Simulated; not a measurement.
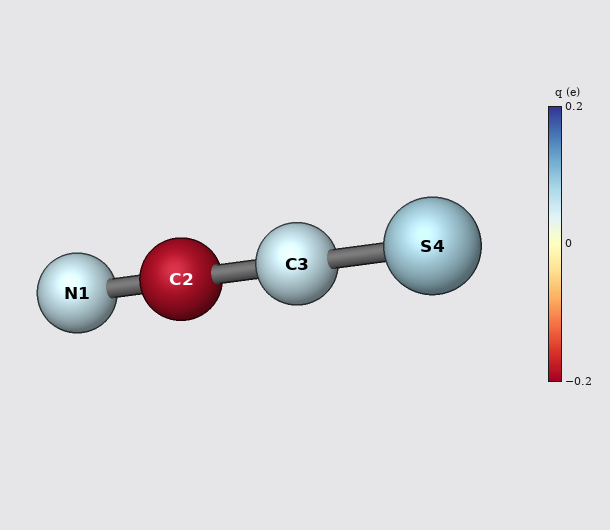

Atoms are coloured by their Mulliken charges. State: neutral, doublet. The computed structure is the end point of a PBE-D4/def2-SVP optimisation. No frequency run is at hand to confirm it as a minimum. Level of theory: UKS PBE-D4/def2-SVP.

List the Mulliken charges.

```tsv
atom	value (e)
N1	0.06
C2	−0.19
C3	0.06
S4	0.08
```

Mulliken values depend strongly on the basis set and can even reverse the polarity of a bond.

Cost: the run behind this (4 atoms in its input) took 64 s of wall time on 2 threads of Arm Neoverse V2. The host was shared, and the program was a development build.
